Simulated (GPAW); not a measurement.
**ZrGa3 (I4/mmm): the Zr L₃ absorption edge**

Aim: the near-edge shape at the Zr L₃ edge of ZrGa3 (I4/mmm), and what the core hole does to it.

Program: GPAW 26.7.0. Level of theory: X-ray absorption from dipole matrix elements to empty bands, plane-wave PAW LDA. Results are calculated unless marked as measured.

The database entry behind the starting cell is an old determination (1942), so it need not match the best structure at ambient conditions.

### 1. Set-up

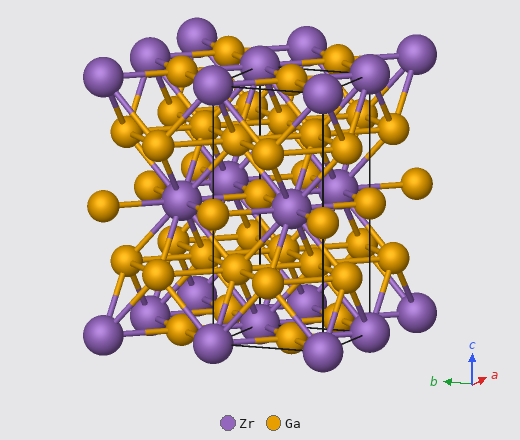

The starting structure, seen from a free direction (zirconium purple, gallium orange). 2×2×1 cells are drawn. This picture shows the conventional cell, with its axes. Some periodic images of atoms are drawn too.

As a file:

```cif
data_structure
_symmetry_space_group_name_H-M 'P 1'
_symmetry_Int_Tables_number 1
_cell_length_a 5.1897
_cell_length_b 5.1897
_cell_length_c 5.1897
_cell_angle_alpha 135.013
_cell_angle_beta 135.013
_cell_angle_gamma 65.511
_cell_volume 68.82
loop_
_atom_site_label
_atom_site_type_symbol
_atom_site_fract_x
_atom_site_fract_y
_atom_site_fract_z
_atom_site_occupancy
Zr1 Zr 0.00000 0.00000 0.00000 1
Ga2 Ga 0.25000 0.75000 0.50000 1
Ga3 Ga 0.75000 0.25000 0.50000 1
Ga4 Ga 0.50000 0.50000 0.00000 1
```

### 2. The field without a hole

The ground state comes first: it tells whether the system has a gap, which decides how the excited electron is treated.

Input file scf.py:

```python
import numpy as np
from ase import Atoms
from ase.parallel import parprint, paropen
from gpaw import GPAW, PW, FermiDirac, Mixer, MixerDif, setup_paths
from gpaw.test import gen
setup_paths.insert(0, '.')
gen('Zr', name='nch2p', xcname='LDA', corehole=(2, 1, 0), write_xml=True)
from gpaw.mpi import world
world.barrier()

atoms = Atoms('ZrGa3',
    cell=[[-1.9855, 1.9855, 4.3645],
     [1.9855, -1.9855, 4.3645],
     [1.9855, 1.9855, -4.3645]],
    scaled_positions=[[0, 0, 0],
     [0.25, 0.75, 0.5],
     [0.75, 0.25, 0.5],
     [0.5, 0.5, 0]],
    pbc=True)
atoms.calc = calc = GPAW(legacy_gpaw=True, mode=PW(430, force_complex_dtype=True), xc='LDA', setups={0: 'nch2p'},
    kpts={'size': (9, 9, 9), 'gamma': True}, occupations=FermiDirac(0.05),
    charge=0, mixer=Mixer(0.1, 5, 50), maxiter=150,
    convergence={'density': 0.0001, 'eigenstates': 1e-6}, txt='scf.txt')
energy = atoms.get_potential_energy() + calc.get_reference_energy()
ef = calc.get_fermi_level()
out = dict(energy=energy, fermi=ef, forces=atoms.get_forces().tolist())
parprint(f'all-electron energy {energy:.4f} eV, Fermi level {ef:.4f} eV')
ev = np.array([[calc.get_eigenvalues(k, s) for k in range(len(calc.get_ibz_k_points()))] for s in range(calc.get_number_of_spins())])
out['homo'], out['lumo'], out['counts'] = ev[ev < ef].max(), ev[ev > ef].min(), sorted(set((ev < ef).sum((0, 2)).tolist()))
out['filled'] = (ev[:, 0] < ef).sum(1).tolist()
import json
with paropen('out.json', 'w') as f:
    json.dump(out, f)
```

The run is started by

```console
$ OMP_NUM_THREADS=1 mpirun -n 4 gpaw python scf.py
```

Numbers of over 12 decimals in the logs are rounded to 6 here.

The log of the run:

```text
Input parameters:
  convergence: {density: 0.0001,
                eigenstates: 1e-06}
  kpts: {gamma: True,
         size: (9, 9, 9)}
  maxiter: 150
  mixer: {backend: pulay,
          beta: 0.1,
          method: separate,
          nmaxold: 5,
          weight: 50}
  mode: {ecut: 430.0,
         force_complex_dtype: True,
         name: pw}
  occupations: {fixmagmom: False,
                name: fermi-dirac,
                width: 0.05}
  setups: {0: nch2p}

Initialize ...

[... PAW data sets ...]

Reference energy: -256210.731004  # eV

Spin-paired calculation

[... convergence settings ...]
Symmetries present (total): 16
  [... symmetry matrices ...]

729 k-points: 9 x 9 x 9 Monkhorst-Pack grid
75 k-points in the irreducible part of the Brillouin zone
       k-points in crystal coordinates                weights
   0:     0.00000000    0.00000000    0.00000000          1/729
   1:     0.11111111   -0.11111111    0.00000000          4/729
   2:     0.11111111   -0.11111111    0.11111111          4/729
   3:     0.11111111    0.00000000    0.00000000          8/729
   4:     0.11111111    0.11111111   -0.11111111          2/729
   5:     0.22222222   -0.22222222    0.00000000          4/729
   6:     0.22222222   -0.22222222    0.11111111          8/729
   7:     0.22222222   -0.22222222    0.22222222          4/729
   8:     0.22222222   -0.11111111    0.00000000         16/729
   9:     0.22222222   -0.11111111    0.11111111          8/729
          ...
  74:     0.44444444    0.44444444    0.44444444          8/729

Wave functions: Plane wave expansion
  Cutoff energy: 430.000 eV
  Number of coefficients (min, max): 1371, 1410
  Pulay-stress correction: 0.000000 eV/Ang^3 (de/decut=0.000000)
  Using FFTW library
  Wavefunction extrapolation:
    Improved wavefunction reuse through dual PAW basis

Occupation numbers: Fermi-Dirac:
  width: 0.0500  # eV

Eigensolver
   Davidson(niter=2)

Densities:
  Coarse grid: 25*25*25 grid
  Fine grid: 50*50*50 grid
  Total Charge: 0.000000

Density mixing:
  Method: separate
  Backend: pulay
  Linear mixing parameter: 0.1
  old densities: 5
  Width of damping distribution: 1.1
  Damping of long wavelength oscillations: 50

[... Hamiltonian set-up ...]
Number of atoms: 4
Number of atomic orbitals: 25
Number of bands in calculation: 17
Number of valence electrons: 21
Bands to converge: occupied

... initialized

Initializing position-dependent things.

Density initialized from atomic densities
Creating initial wave functions:
  17 bands from LCAO basis set

       Ga
         Ga

            Ga

       Zr

Atomic positions and initial magnetic moments

Positions:
   0 Zr     0.000000    0.000000    0.000000    ( 0.0000,  0.0000,  0.0000)
   1 Ga     1.985500    0.000000    2.182250    ( 0.0000,  0.0000,  0.0000)
   2 Ga     0.000000    1.985500    2.182250    ( 0.0000,  0.0000,  0.0000)
   3 Ga     0.000000    0.000000    4.364500    ( 0.0000,  0.0000,  0.0000)

Unit cell:
           periodic     x           y           z      points  spacing
  1. axis:    yes   -1.985500    1.985500    4.364500    25     0.1446
  2. axis:    yes    1.985500   -1.985500    4.364500    25     0.1446
  3. axis:    yes    1.985500    1.985500   -4.364500    25     0.1123

  Lengths:   5.189728   5.189728   5.189728
  Angles:  135.012501 135.012501  65.510776

Effective grid spacing dv^(1/3) = 0.1639

iter:   1   -21.193598
iter:   2   -21.163783   -1.24  -1.12
iter:   3   -21.043410   -1.66  -1.17
iter:   4   -21.043765   -2.71  -1.82
iter:   5   -21.040235c  -2.73  -1.91
iter:   6   -21.037373c  -3.57  -2.43
iter:   7   -21.036459c  -3.51  -2.46
iter:   8   -21.036808c  -3.62  -3.11
iter:   9   -21.036396c  -3.67  -2.81
iter:  10   -21.036282c  -5.20  -3.37
iter:  11   -21.036279c  -5.74  -3.80
iter:  12   -21.036282c  -6.15c -3.90
iter:  13   -21.036279c  -6.66c -4.18c

Converged after 13 iterations.

Dipole moment: (0.000000, 0.000000, -0.000000) |e|*Ang

Energy contributions relative to reference atoms: (reference = -256210.731004)

Kinetic:        +41.551292
Potential:      -34.159102
External:        +0.000000
XC:             -28.755102
Entropy (-ST):   -0.008678
Local:           +0.330973
SIC:             +0.000000
--------------------------
Free energy:    -21.040618
Extrapolated:   -21.036279

Showing only first 2 kpts
 Kpt  Band  Eigenvalues  Occupancy
  0     8      6.51900    2.00000
  0     9      6.51900    2.00000
  0    10      7.47549    1.99999
  0    11      9.74262    0.00000

  1     8      6.25549    2.00000
  1     9      7.06321    2.00000
  1    10      7.90988    1.93010
  1    11      9.20980    0.00000

Fermi level: 8.07580

No gap
No difference between direct/indirect transitions

Forces in eV/Ang:
  0 Zr   -0.00000    0.00000    0.00000
  1 Ga    0.00000   -0.00000    0.00000
  2 Ga    0.00000    0.00000    0.00000
  3 Ga    0.00000   -0.00000    0.00000
Scalar-relativistic atomic LDA calculation for Zr (Zirconium, Z=40)
Core hole in 2p state (2p occupation: 6.0)
750 radial gridpoints.
|------------------------------------------------|
|------------------------------------------------|
[... the atom generator's iteration count ...]

Energy contributions:
-------------------------
Kinetic:    +3692.184684
XC:          -109.895672
Potential:  -7175.878938
-------------------------
Total:      -3593.589926

state      eigenvalue         ekin         rmax
-----------------------------------------------
1s^2.0 :  -653.661707   829.420089        0.024
2s^2.0 :   -90.610504   166.395580        0.137
2p^6.0 :   -80.908895   160.899875        0.109
3s^2.0 :   -14.826304    42.796876        0.409
3p^6.0 :   -11.658983    39.519476        0.402
3d^10.0:    -6.429220    34.321747        0.347
4s^2.0 :    -2.002506     9.091316        1.075
4p^6.0 :    -1.194731     7.176022        1.177
4d^2.0 :    -0.137296     2.906499        1.609
5s^2.0 :    -0.168580     1.087128        3.117
5p^0.0 :    -0.056877     0.560356        4.132
-----------------------------------------------
(units: Bohr and Hartree)

Generating PAW setup
Kinetic energy of the core from tauc = 3686.888234
Cutoffs:
rc(s)=2.500
rc(p)=2.520
rc(d)=2.350
rc(vbar)=2.400
rc(comp)=2.370
rc(nct)=2.520

Kinetic energy of the core states: 3622.958664
Charge: 0.0
Core electrons: 28.0
Valence electrons: 12.0
Pseudo-core charge: 0.001348
Shape function alpha=1.780
Pseudo-electron charge 7.301481
state    eigenvalue         norm
--------------------------------
4s(2) :    -2.002506     0.557300
5s(2) :    -0.168580     0.971584
4p(6) :    -1.194731     0.435762
5p(0) :    -0.056877     0.975807
4d(2) :    -0.137296     0.813898
*d    :     0.862704
--------------------------------

Diagonalizing with gridspacing h=0.050

state   all-electron     PAW
-------------------------------
4s:      -2.002506    -2.003001
4p:      -1.194731    -1.195441
4d:      -0.137296    -0.137746
*f:                    0.063130
-------------------------------
all-electron energy -256231.7673 eV, Fermi level 8.0758 eV
```

Wall time 11 s (4 MPI ranks of Intel Xeon Platinum 8375C at 2.90GHz (Ice Lake), shared host); peak memory 0.2 GiB; 44 s of CPU time.

The mesh shows no gap, so the system is treated as a metal and the core electron is put at the Fermi level (neutral cell).

### 3. Spectrum without a core hole, Zr atom 1

This cheap baseline ignores the attraction of the hole: it shows the absorber's empty states as they are in the ground state. The data set with a hole of occupation 0 only carries the core orbital.

The absorber has 4 Ga at 2.81 Å and 8 Ga at 2.95 Å (distorted cuboctahedral, site symmetry 4/mmm).

Input file xas.py:

```python
import numpy as np
from ase import Atoms
from ase.parallel import parprint, paropen
from gpaw import GPAW, PW, FermiDirac, Mixer, MixerDif, setup_paths
from gpaw.test import gen
setup_paths.insert(0, '.')
gen('Zr', name='nch2p', xcname='LDA', corehole=(2, 1, 0), write_xml=True)
from gpaw.mpi import world
world.barrier()

atoms = Atoms('ZrGa3',
    cell=[[-1.9855, 1.9855, 4.3645],
     [1.9855, -1.9855, 4.3645],
     [1.9855, 1.9855, -4.3645]],
    scaled_positions=[[0, 0, 0],
     [0.25, 0.75, 0.5],
     [0.75, 0.25, 0.5],
     [0.5, 0.5, 0]],
    pbc=True)
atoms.calc = calc = GPAW(legacy_gpaw=True, mode=PW(430, force_complex_dtype=True), xc='LDA', setups={0: 'nch2p'},
    kpts={'size': (12, 12, 12), 'gamma': True}, occupations=FermiDirac(0.1),
    charge=0, mixer=Mixer(0.1, 5, 50), maxiter=150,
    convergence={'density': 0.0001, 'eigenstates': 1e-6}, txt='scf.txt')
energy = atoms.get_potential_energy() + calc.get_reference_energy()
ef = calc.get_fermi_level()
out = dict(energy=energy, fermi=ef, forces=atoms.get_forces().tolist())
parprint(f'all-electron energy {energy:.4f} eV, Fermi level {ef:.4f} eV')
ev = np.array([[calc.get_eigenvalues(k, s) for k in range(len(calc.get_ibz_k_points()))] for s in range(calc.get_number_of_spins())])
out['homo'], out['lumo'], out['counts'] = ev[ev < ef].max(), ev[ev > ef].min(), sorted(set((ev < ef).sum((0, 2)).tolist()))
out['filled'] = (ev[:, 0] < ef).sum(1).tolist()

from ase.units import Ha
from gpaw.xas import dipole_matrix_elements
nb = int(calc.get_number_of_electrons() / 2) + 49
top, nb = nb, nb + 8 + nb // 12
nscf = calc.fixed_density(kpts={'size': (6, 6, 6), 'gamma': True}, nbands=nb,
    convergence={'bands': top, 'eigenstates': 5e-3}, maxiter=60, txt='nscf.txt')
cell = atoms.cell.array
ops = [cell.T @ U.T @ np.linalg.inv(cell.T) for U in nscf.wfs.kd.symmetry.op_scc]
E = np.arange(-25, 34, 0.1)
fwhm = np.interp(E, [4, 25], [1.57, 3.5])
Y, X, zero, highest = 0, 0, 1e9, 1e9
for spin in range(nscf.get_number_of_spins()):
    wfs = nscf.wfs
    mine = wfs.bd.get_slice()  # this rank's bands
    A = dipole_matrix_elements(wfs.setups[0])
    eps = np.zeros((wfs.kd.nibzkpts, nb))
    d = np.zeros((3, A.shape[1], wfs.kd.nibzkpts, nb), complex)
    for kpt in wfs.kpt_u:
        if kpt.s == spin and 0 in kpt.P_ani:
            eps[kpt.k, mine] = kpt.eps_n * Ha
            d[:, :, kpt.k, mine] = (kpt.weight * wfs.nspins / 2) ** 0.5 * np.inner(A, kpt.P_ani[0])
    world.sum(eps)
    world.sum(d)
    T = np.einsum('amkn,bmkn->abkn', d, d.conj()).real
    T = sum(np.einsum('ai,ijkn,bj->abkn', R, T, R) for R in ops) / len(ops)
    empty = eps > ef
    zero, highest = min(zero, eps[empty].min()), min(highest, eps[:, top - 1].min())
    lines = [(eps, T, empty)] if spin == 0 else lines + [(eps, T, empty)]
for eps, T, empty in lines:
    f = np.einsum('aakn->akn', T).reshape(3, -1)
    x = eps.ravel() - zero
    w = np.interp(x, E, fwhm) / 2.35482
    g = np.exp(-0.5 * ((E[:, None] - x) / w) ** 2) / (w * (2 * np.pi) ** 0.5)
    Y = Y + (f * empty.ravel()) @ g.T
    X = X + (f * ~empty.ravel()) @ g.T
out.update(E=E.round(2).tolist(), xas=Y.tolist(), xes=X.tolist(), zero=zero, valid=highest - zero, nk=len(eps), nb=nb)
for i in range(0, len(E), 10):
    parprint(f'{E[i]:7.2f}', *(f'{v:10.3e}' for v in Y[:, i]))
import json
with paropen('out.json', 'w') as f:
    json.dump(out, f)
```

The run is started by

```console
$ OMP_NUM_THREADS=1 mpirun -n 4 gpaw python xas.py
```

The log of the run:

```text
Input parameters:
  convergence: {density: 0.0001,
                eigenstates: 1e-06}
  kpts: {gamma: True,
         size: (12, 12, 12)}
  maxiter: 150
  mixer: {backend: pulay,
          beta: 0.1,
          method: separate,
          nmaxold: 5,
          weight: 50}
  mode: {ecut: 430.0,
         force_complex_dtype: True,
         name: pw}
  occupations: {fixmagmom: False,
                name: fermi-dirac,
[...]
*d    :     0.862704
--------------------------------

Diagonalizing with gridspacing h=0.050

state   all-electron     PAW
-------------------------------
4s:      -2.002506    -2.003001
4p:      -1.194731    -1.195441
4d:      -0.137296    -0.137746
*f:                    0.063130
-------------------------------
all-electron energy -256231.7641 eV, Fermi level 8.1026 eV
[...]
32.00  1.708e-05  1.708e-05  1.850e-05
  33.00  1.543e-05  1.543e-05  1.746e-05
[key lines of the parts left out:]
Converged after 13 iterations.
Dipole moment: (0.000000, 0.000000, -0.000000) |e|*Ang
Free energy:    -21.056791
Fermi level: 8.10258
```

The job ended after 24 s (4 MPI ranks; peak memory 0.26 GiB).

The Zr L₃ spectrum, Zr atom 1, no core hole (energy from the lowest empty level; intensity scaled to a mean of 1 over the first 20 eV; polarised curves are means over the symmetry-equivalent atoms):

| E (eV) | isotropic | ε ⊥ c | ε ∥ c |
| --- | --- | --- | --- |
| -2.0 | 0.00 | 0.00 | 0.00 |
| -0.5 | 0.21 | 0.20 | 0.23 |
| 1.0 | 1.07 | 1.04 | 1.11 |
| 2.5 | 2.47 | 2.64 | 2.12 |
| 4.0 | 1.85 | 1.74 | 2.08 |
| 5.5 | 1.56 | 1.52 | 1.63 |
| 7.0 | 1.18 | 1.19 | 1.17 |
| 8.5 | 0.95 | 0.98 | 0.89 |
| 10.0 | 0.66 | 0.65 | 0.66 |
| 11.5 | 0.50 | 0.50 | 0.50 |
| 13.0 | 0.59 | 0.61 | 0.56 |
| 14.5 | 0.67 | 0.67 | 0.66 |
| 16.0 | 0.60 | 0.60 | 0.60 |
| 17.5 | 0.55 | 0.55 | 0.55 |
| 19.0 | 0.51 | 0.51 | 0.51 |
| 20.5 | 0.49 | 0.48 | 0.49 |
| 22.0 | 0.44 | 0.43 | 0.45 |
| 23.5 | 0.35 | 0.34 | 0.36 |
| 25.0 | 0.35 | 0.34 | 0.37 |
| 26.5 | 0.45 | 0.44 | 0.49 |
| 28.0 | 0.63 | 0.62 | 0.65 |
| 29.5 | 0.80 | 0.80 | 0.80 |

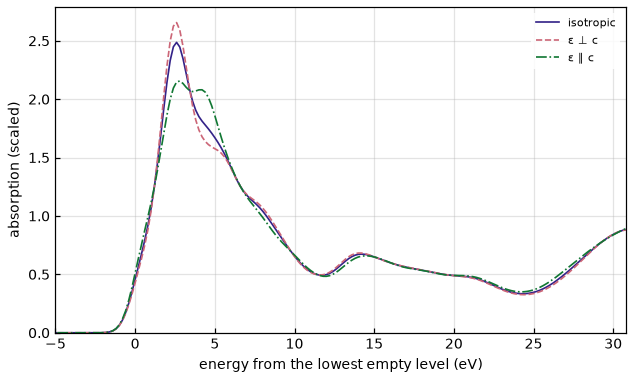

The Zr L₃ edge, Zr atom 1, no core hole: main maxima at 2.6 and 14.2 eV.

Main maxima below 30 eV (height): 2.6 eV (2.49) and 14.2 eV (0.67). At an L edge the dipole rule selects empty d (and weakly s) states on the absorber, and the strong line at the onset measures the empty part of its d band.

The same matrix elements for filled bands give the Zr L₃ emission of Zr atom 1 (ground-state approximation; energy from the lowest empty level, largest value 1):

| E (eV) | emission |
| --- | --- |
| -24.0 | 0.00 |
| -22.5 | 0.00 |
| -21.0 | 0.00 |
| -19.5 | 0.00 |
| -18.0 | 0.00 |
| -16.5 | 0.00 |
| -15.0 | 0.00 |
| -13.5 | 0.00 |
| -12.0 | 0.00 |
| -10.5 | 0.00 |
| -9.0 | 0.01 |
| -7.5 | 0.04 |
| -6.0 | 0.08 |
| -4.5 | 0.11 |
| -3.0 | 0.28 |
| -1.5 | 0.89 |
| 0.0 | 0.57 |
| 1.5 | 0.01 |
| 3.0 | 0.00 |

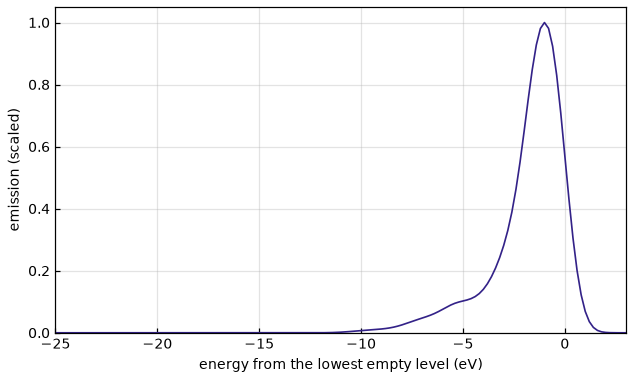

X-ray emission from the filled bands.

Emission maxima: -1.0 eV (1.00).

### 4. Reference energy of the supercell

The photon energy needs a difference of total energies, so the cell and mesh of the coming hole run are first run without a hole.

scf.py: that of step 2 with these lines changed.

```diff
@@ -10,13 +10,25 @@
 
-atoms = Atoms('ZrGa3',
-    cell=[[-1.9855, 1.9855, 4.3645],
-     [1.9855, -1.9855, 4.3645],
-     [1.9855, 1.9855, -4.3645]],
+atoms = Atoms('Zr4Ga12',
+    cell=[[3.971, -3.971, 0],
+     [-3.971, -3.971, 0],
+     [-3.971, 0, -8.729]],
     scaled_positions=[[0, 0, 0],
+     [0.5, 0.5, 0],
+     [0.25, 0.25, 0.5],
+     [0.75, 0.75, 0.5],
+     [0.125, 0.875, 0.75],
+     [0.625, 0.375, 0.75],
+     [0.375, 0.125, 0.25],
+     [0.875, 0.625, 0.25],
+     [0.625, 0.875, 0.75],
+     [0.125, 0.375, 0.75],
+     [0.875, 0.125, 0.25],
+     [0.375, 0.625, 0.25],
+     [0.75, 0.25, 0.5],
      [0.25, 0.75, 0.5],
-     [0.75, 0.25, 0.5],
-     [0.5, 0.5, 0]],
+     [0, 0.5, 0],
+     [0.5, 0, 0]],
     pbc=True)
 atoms.calc = calc = GPAW(legacy_gpaw=True, mode=PW(430, force_complex_dtype=True), xc='LDA', setups={0: 'nch2p'},
-    kpts={'size': (9, 9, 9), 'gamma': True}, occupations=FermiDirac(0.05),
+    kpts={'size': (3, 3, 3), 'gamma': True}, occupations=FermiDirac(0.1),
     charge=0, mixer=Mixer(0.1, 5, 50), maxiter=150,
```

The run is started by

```console
$ OMP_NUM_THREADS=1 mpirun -n 4 gpaw python scf.py
```

The log of the run:

```text
Input parameters:
  convergence: {density: 0.0001,
                eigenstates: 1e-06}
  kpts: {gamma: True,
         size: (3, 3, 3)}
  maxiter: 150
  mixer: {backend: pulay,
          beta: 0.1,
          method: separate,
          nmaxold: 5,
          weight: 50}
  mode: {ecut: 430.0,
         force_complex_dtype: True,
         name: pw}
  occupations: {fixmagmom: False,
                name: fermi-dirac,
[...]
<dir> UserWarning: Initial realspace grid (27,27,48) inconsistent with symmetries.
  warnings.warn(
<dir> UserWarning: Using symmetrized grid: (48,48,48).

  warnings.warn('Using symmetrized grid: ({},{},{}).\n'.format(*N_c))
<dir> UserWarning: Initial realspace grid (27,27,48) inconsistent with symmetries.
  warnings.warn(
<dir> UserWarning: Using symmetrized grid: (48,48,48).

  warnings.warn('Using symmetrized grid: ({},{},{}).\n'.format(*N_c))
all-electron energy -1024926.9232 eV, Fermi level 8.0366 eV
[key lines of the parts left out:]
Converged after 16 iterations.
Dipole moment: (-0.000000, 0.000000, -0.000000) |e|*Ang
Free energy:    -84.123976
Fermi level: 8.03660
```

The job ended after 30 s (4 MPI ranks; peak memory 0.32 GiB; 2 min of CPU time).

Reference energy: -1024926.923 eV with the cores included.

(Continued in part 2 of 3.)

[Banner, clock and machine lines of the logs are left out without a mark of their own.]

[Logs are printed without paths, hosts, clocks, repeated set-up lines and the standing remarks that a program may print on its own settings, such as how far it seeks lower states.]

[Hosts, paths, dates, database ids (printed as entryN), source tags and the programs' standing remarks are cut or masked in the printed files.]

[Lists of maxima count a maximum above −3 eV only where it reaches 4 % of the highest in the window and stands out from its surroundings by 2 % of it (1.5 % where it reaches 55 %); shoulders and weaker maxima are passed over, and of the rest the first, up to two pre-edge ones and the few strongest are named.]
